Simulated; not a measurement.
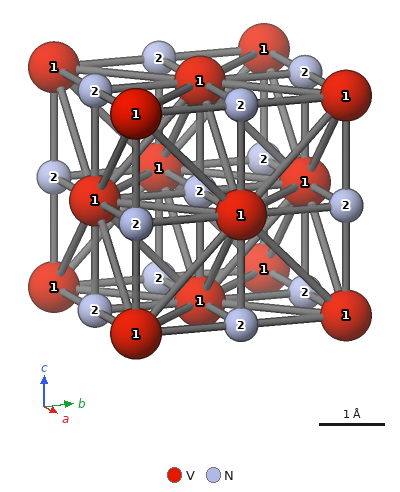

The input geometry (ball-and-stick view of the cell 4 times as large as that of the calculation, set on its symmetry axes, seen slightly off an axis; atoms are numbered from 1 in the order of the input). Near neighbours in the crystal (not all of them lie inside the picture): V has 6 N at 1.76 Å and 12 V at 2.48 Å; N has 6 V at 1.76 Å.

Single-point calculation of VN

The run: single-point calculation of VN (2 atoms in the cell). Method and program: DFT, PBE, PAW with the program's default frozen-core files, scalar-relativistic, no spin polarisation.

Its volume is 0.62 times that of the source entry. It belongs to a series of runs on one base structure; here: volume scaled by 0.62, to set the pressure. Figures and captions count atoms from 1; the log counts them from 0 in places.

Input
```yaml
crystal:
  lattice:
    - [0.0, 1.7554607535, 1.7554607535]
    - [1.7554607535, 0.0, 1.7554607535]
    - [1.7554607535, 1.7554607535, 0.0]
  atoms:
    - { symbol: V, position: [0.0, 0.0, 0.0] }
    - { symbol: "N", position: [0.5, 0.5, 0.5] }
kpoints:
  mp_grid: { grid: [18, 18, 18] }
scf:
  occupations: { method: fermi_dirac, width: 0.08 }
hamiltonian:
  xc: pbe
  pseudopotentials: { kind: paw }
output:
  forces: true
  stress: true
  eigenvalues: true
```

Hardware: 1 thread of Intel Xeon (Sapphire Rapids), 64 GiB of memory available, shared host.

Launch command:
```bash
dft run input.yaml --threads 1 --pin off --max-ram 3584MiB --backend cpu --events-out ev --progress --plain --runs-dir out
```

The program's output
```
Engine: dft, x86_64-unknown-linux-gnu
Pseudopotentials: kind: paw
Pseudopotential: V, paw, valence charge 13, recommended cutoff 420 eV (normal), V.paw
Pseudopotential: N, paw, valence charge 5, recommended cutoff 420 eV (normal), N.paw
Functional definition: PBE
  parameter kappa = 0.804
  parameter beta = 0.06672455060314922
  exchange = pbe_x(kappa = kappa, mu = beta*pi^2/3)
  correlation = pbe_c(beta = beta)
Crystal: 2 atoms, lattice volume = 10.819 Å³
Basis set: ecut = 420 eV, 181 PW (Γ), exchange–correlation on 36×36×36 points (8 copies of the dense FFT grid, shifted against one another)
Bands: 13, of which v1, the nominal top of the filled ones, is band 9 counted from 1 (8 counted from 0)
Symmetry: 48 space group operations
Space group: Fm-3m (ITA 225), of the structure as read, at distance tolerance 2.2e-5 Å
k-points: 195 of 5832
Non-local potential: V, projectors of the file, l = 0: 3, l = 1: 2, l = 2: 3, l = 3: 1
Non-local potential: N, projectors of the file, l = 0: 2, l = 1: 2, l = 2: 1
PAW form: soft (Blöchl's): semilocal exchange-correlation on the pseudo side does not see the compensation charge
PAW one-centre angular grid: V, 590 points (default); XC on 64 Gauss nodes
PAW one-centre angular grid: N, 110 points (default); XC on 64 Gauss nodes
Initial density: superposition of atomic densities (neutral atoms: chi_scale 0, normalization atom), corrected by the library's trained network
Initial wavefunctions: pseudopotential atomic-orbital guess
Functional: x = pbe(κ = 0.804, μ = 0.2195149727645171), c = pbe(β = 0.06672455060314922)
SCF iter   1: F=—  HF=-3292.774640 eV  |F-HF|=—  |Δ(HF+E_count)|=         —  Δρ=3.98e-2  dr2=1.30e-1  ethr=1.77e-3  ⟨swp⟩=5.0  Hψ=27362  notcnv=0  defer=48
automatic band count: the SCF goes on with 17 bands, as 13 were too few: the levels above may hold too much charge
preconditioner: auto → none  [metal: Δε(μ)=0.027 eV  Ē_g=32.513 eV  σ=0.080 eV  W_gap=0.08  n_scr=0 (ndim 8)  ℏωp=45.2 eV  f_vac=0.000  D(μ)=0.78/eV (n_scr^D=14)]
SCF iter   2: F=—  HF=-3292.744801 eV  |F-HF|=—  |Δ(HF+E_count)|=   2.98e-2  Δρ=1.50e-2  dr2=1.85e-2  ethr=7.23e-4  ⟨swp⟩=2.0  Hψ=5955  notcnv=0  defer=368
SCF iter   3: F=—  HF=-3292.741363 eV  |F-HF|=—  |Δ(HF+E_count)|=   3.44e-3  Δρ=1.87e-3  dr2=2.44e-4  ethr=1.03e-4  ⟨swp⟩=2.0  Hψ=3712  notcnv=0  defer=368
SCF iter   4: F=—  HF=-3292.741340 eV  |F-HF|=—  |Δ(HF+E_count)|=   2.29e-5  Δρ=2.18e-4  dr2=1.41e-6  ethr=1.36e-6  ⟨swp⟩=1.8  Hψ=3271  notcnv=0  defer=368
SCF iter   5: F=—  HF=-3292.741315 eV  |F-HF|=—  |Δ(HF+E_count)|=   2.55e-5  Δρ=2.85e-5  dr2=5.77e-8  ethr=7.83e-9  ⟨swp⟩=2.3  Hψ=4127  notcnv=0  defer=368
SCF iter   6: F=-3292.741315 eV  HF=-3292.741315 eV  |F-HF|=6.37e-12  |Δ(HF+E_count)|=   1.53e-8  Δρ=9.50e-7  dr2=2.83e-11  ethr=3.21e-10  ⟨swp⟩=5.4  Hψ=13414  notcnv=0
SCF 1 converged in 6 iterations: F = -3292.741315 eV  dr2 = 2.83e-11
  greatest PAW one-centre occupation: 1.003 electrons in one spin orbital (limit 2), on the V atom at site 0 (counted from 0), in its partial waves of l = 1
SCF converged after 6 iterations
Free energy (F): -3292.741315 eV
Harris-Foulkes:  -3292.741315 eV  (|F-HF|=6.37e-12)
Internal energy: -3292.725755 eV  (E = F + TS)
E sigma→0 (E₀):  -3292.733535 eV
Entropy (-TS):   -0.015560 eV (-7.780 meV/atom)
Fermi energy:    31.156287 eV
--- Per-component energies (eV) ---
  E_band       = 98.409079
  E_kinetic    = 511.130314
  E_local      = -558.979966  (includes V_loc(G=0)·N_el)
  E_nonlocal   = 6.770961
  E_hartree    = 312.069795
  E_xc         = -201.105346
  E_vxc        = -256.272947  (∫ρ·V_xc dr)
  E_paw        = -1248.083738  (= ΣΔE_a)
  E_vpaw       = -228.379333  (= ΣTr[D̂ρ^β])
  E_aug_tail   = 0.000428  (compensation charges beyond the density's cutoff)
  E_ewald      = -2114.528203
  E_smearing   = -0.015560  (= −TS)
  E_closure    = 0.000000  (closes the sum)
  Σ components = -3292.741315   (vs F -3292.741315, Δ=0.00e0)
--- Forces (eV/Å), atoms counted from 1 ---
  atom   1  V     -0.00000000    -0.00000000    -0.00000000
  atom   2  N      0.00000000    -0.00000000    -0.00000000
  max |Σ_I F_I| component: 7.76e-30 eV/Å
--- Stress (GPa, compression-positive) ---
      411.541270       0.000000       0.000000
        0.000000     411.541270       0.000000
        0.000000      -0.000000     411.541270
  P = ⅓ Tr σ = 411.5413 GPa (4115.413 kbar)
--- Band table (eV; the first three rows and the last of 195) ---
  k-point 0: bands = ["-34.7968", "-7.6284", "-7.6284", "-7.6284", "9.7386", "27.9337", "27.9337", "27.9337", "28.0179", "28.0179", "28.0179", "30.2235", "30.2235", "44.1797", "46.0498", "58.2414", "58.2414"]
  k-point 1: bands = ["-34.7805", "-7.7170", "-7.6338", "-7.6338", "9.8747", "26.8618", "27.0635", "27.0635", "28.3069", "28.3069", "28.9081", "30.9966", "30.9966", "44.3161", "46.2525", "58.1058", "58.1137"]
  k-point 2: bands = ["-34.7330", "-7.9672", "-7.6491", "-7.6491", "10.2668", "25.6095", "25.8568", "25.8568", "28.6327", "28.6327", "29.6663", "32.4419", "32.4419", "44.6570", "46.7758", "57.7011", "57.7011"]
  k-point 194: bands = ["-34.0382", "-9.2469", "-9.0140", "-8.5429", "12.3807", "22.1317", "22.7724", "22.8344", "30.8363", "32.0668", "33.7777", "36.4121", "37.1377", "48.0773", "48.5664", "52.8798", "57.7442"]
```

Results in brief

| quantity | value |
| --- | --- |
| outcome | converged |
| space group (tolerance 0.01 Å) | Fm-3m (225) |
| electrons treated | 18 |
| free energy | −3292.7413 eV |
| Fermi energy | 31.156 eV |
| pressure | 411.54 GPa |
| largest force (length of the vector) | under 0.001 eV/Å |
| wall time | 2.1 s |
| peak memory | 0.36 GiB |

Notes

The run has no spin polarisation, so a magnetic state may lie lower. The cell is under a pressure of 412 GPa at this level, so it is not at its equilibrium volume.
